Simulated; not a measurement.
# States layer by layer in K/Ag(111)

The density of states of K/Ag(111), projected onto the atoms of each layer (PBE, 6 × 6 k-points in the plane). Symbols along the top name the layers, the dashed line is the Fermi level. The brightest or darkest 1 % of values share one colour.

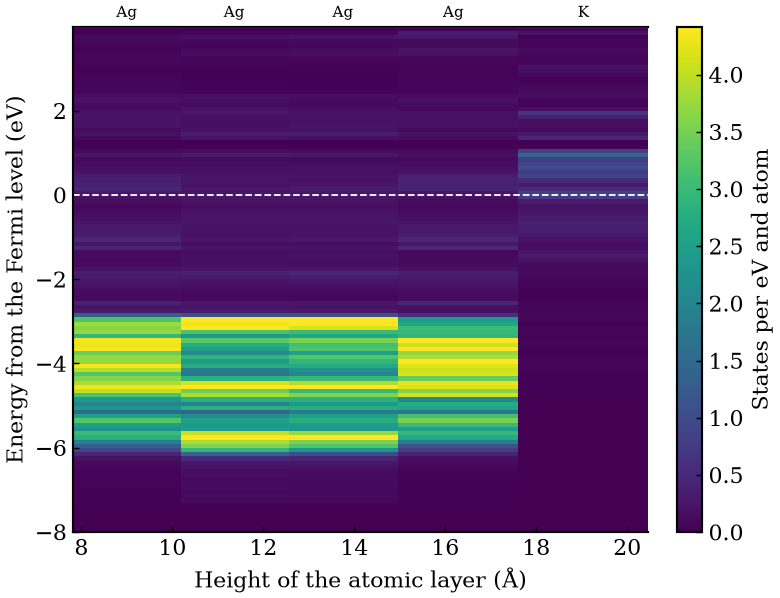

Within 1 eV of the Fermi level the K layer at 19.0 Å (one atom a cell, where full layers have four) has the most states, 0.58 per eV and atom, and the Ag layers at 11.4 and 13.8 Å the fewest, 0.21. There is one K atom to 29.0 Å² of surface. K sits on the upper face alone, in fcc hollows; whether it would rather sit elsewhere isn't told here. The lower face is bare.

Unless a measurement is named, the values are calculated.

The run (relaxation of atoms and DOS, PBE, KAg16, 17 atoms, k-mesh 6×6×1, cutoff 420 eV) took 3.1 min on 4 threads of Arm Neoverse V1, shared host.
